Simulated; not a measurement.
# ZrC: what a guessed cell relaxes into

Aim: relax a trial structure of ZrC and see where it ends.

Program: an electronic-structure code. Level of theory: DFT PBE, scalar-relativistic, plane waves, PAW. These are calculated values, not measurements.

**1. The starting structure**

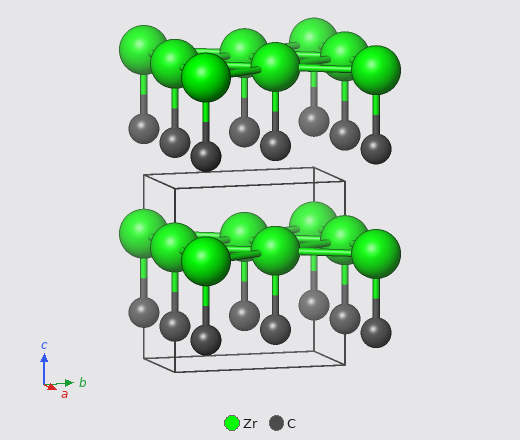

Start, viewed slightly off an axis; zirconium green, carbon dark grey. 2×1×2 cells are drawn. Atoms on the faces are drawn again on the opposite ones. The cell drawn here is the conventional one.

As a file:

```cif
data_structure
_symmetry_space_group_name_H-M 'Cmm2'
_symmetry_Int_Tables_number 35
_cell_length_a 2.8161
_cell_length_b 4.8140
_cell_length_c 5.0134
_cell_angle_alpha 90.000
_cell_angle_beta 90.000
_cell_angle_gamma 90.000
_cell_volume 67.97
loop_
_atom_site_label
_atom_site_type_symbol
_atom_site_symmetry_multiplicity
_atom_site_Wyckoff_symbol
_atom_site_fract_x
_atom_site_fract_y
_atom_site_fract_z
_atom_site_occupancy
Zr1 Zr 2 a 0.00000 0.00000 0.67969 1
C1 C 2 a 0.00000 0.00000 0.25107 1
```

Recipe of the guess: random cell by space group and Wyckoff sites (Cmm2, No. 35). The dimensions are guesses.

**2. Probe: one point on a coarse mesh**

Contents of input.yaml:

```yaml
crystal:
  lattice:
    - [1.4080445, -2.40699141, 0.0]
    - [1.4080445, 2.40699141, 0.0]
    - [0.0, 0.0, 5.01344631]
  atoms:
    - { symbol: Zr, position: [0.0, 0.0, 0.32030613] }
    - { symbol: C, position: [0.0, 0.0, 0.74893427] }
basis:
  ecutwfc: 420
kpoints:
  mp_grid: { grid: [8, 8, 4] }
hamiltonian:
  xc: pbe
scf:
  occupations: { method: gaussian, width: 0.1 }
  lower_state_search: "off"
output:
  forces: true
  stress: true
  eigenvalues: true
```

Started as:

```console
dft run input.yaml --threads 1 --pin off --max-ram 2560MiB --backend cpu --events-out ev --progress --plain --runs-dir out
```

Output (excerpt; [...] marks lines left out):

```text
Warning: RAYON_NUM_THREADS=1 ignored (pool sized by the plan → 1); use --threads N
[...]
Pseudopotentials: kind: paw
Pseudopotential: Zr, paw, valence charge 12, recommended cutoff 420 eV (normal), Zr.paw
Pseudopotential: C, paw, valence charge 4, recommended cutoff 420 eV (normal), C.paw
Functional definition: PBE
[...]
Crystal: 2 atoms, lattice volume = 33.983 Å³
Basis set: ecut = 420 eV, 673 PW (Γ), exchange–correlation on 40×40×72 points (8 copies of the dense FFT grid, shifted against one another)
Bands: 12, of which v1, the nominal top of the filled ones, is band 8 counted from 1 (7 counted from 0)
Symmetry: 4 space group operations
Space group: Cmm2 (ITA 35), of the structure as read, at distance tolerance 3.2e-5 Å
[...]
SCF converged after 7 iterations
Free energy (F): -4429.802073 eV
[...]
E sigma→0 (E₀):  -4429.796874 eV
Entropy (-TS):   -0.010398 eV (-5.199 meV/atom)
Fermi energy:    10.605520 eV
[...]
--- Forces (eV/Å), atoms counted from 1 ---
  atom   1  Zr     0.00000000     0.00000000    -1.71448632
  atom   2  C      0.00000000     0.00000000     1.71453749
[...]
--- Stress (GPa, compression-positive) ---
       16.872948       0.000000       0.000000
        0.000000      17.845946       0.000000
        0.000000       0.000000     -19.959123
  P = ⅓ Tr σ = 4.9199 GPa (49.199 kbar)
--- Band table (eV; the first three rows and the last of 63) ---
  k-point 0: bands = ["-37.8640", "-15.9736", "-14.7229", "-14.6833", "-0.2904", "7.2023", "8.7929", "11.9558", "12.2830", "13.5008", "13.5753", "13.6638"]
[...]
```

Run time: 1.4 s. Hardware: 1 thread of Intel Xeon 6975P-C (Granite Rapids), shared host; peak memory 0.37 GiB.

Read-out: pressure 4.9 GPa, largest force 1.71 eV/Å, gap on this mesh none (metal). A guess like this is first relaxed loosely on the coarse mesh.

[end of part 1 of 3]
